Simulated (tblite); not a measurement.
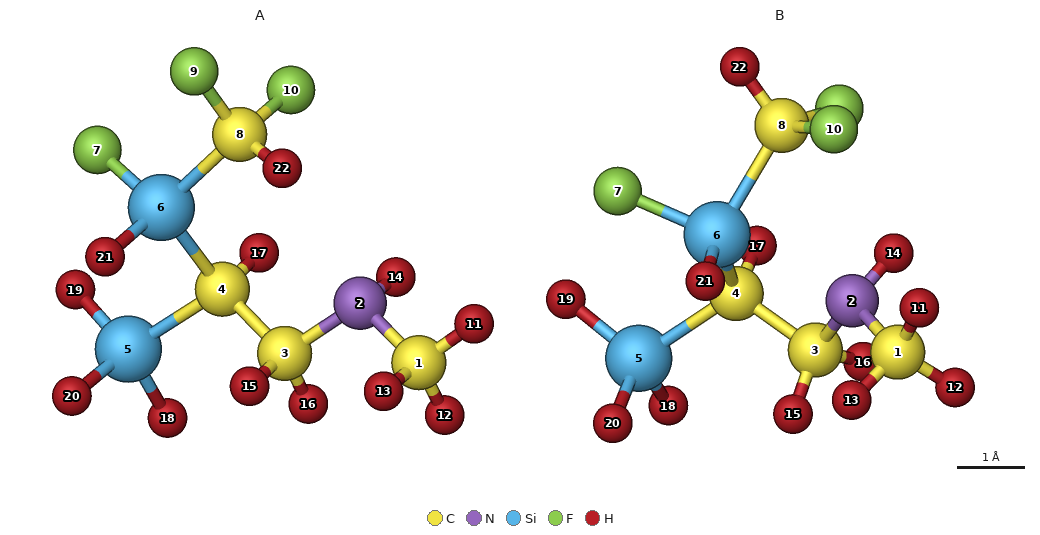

Two geometries of C$_{4}$H$_{12}$F$_{3}$NSi$_{2}$, drawn at one scale. One is the start of a relaxation, the other its converged end. Style: ball-and-stick. Shown at a tilt.

All numbers below come from tblite 0.8.0, GFN2-xTB geometry optimisation, gas phase. 

Which of the two is the end point?

Answer. Structure B is the relaxed one. Over 289 geometry steps the energy falls by 55.7 kJ/mol. F9 moves most after the best rigid fit: 2.82 Å. By element the largest moves are F 2.82 Å, H 2.02 Å, Si 0.76 Å, C 0.71 Å, N 0.43 Å. Among the contacts that change: N2–Si6 3.341 → 2.277 Å, C3–Si6 2.910 → 2.607 Å, Si6–C8 1.852 → 1.936 Å, Si6–H21 1.497 → 1.451 Å. Bond angles that change, for instance: C3–C4–Si6 115.0° → 98.4°, Si5–C4–Si6 102.1° → 116.0°, C4–Si6–H21 109.5° → 123.1°. Among other motions, groups turn about C3–C4 by about 35°, N2–C3 by about 20°. The run took 5.4 s on 1 thread of Arm Neoverse N1 (shared host).
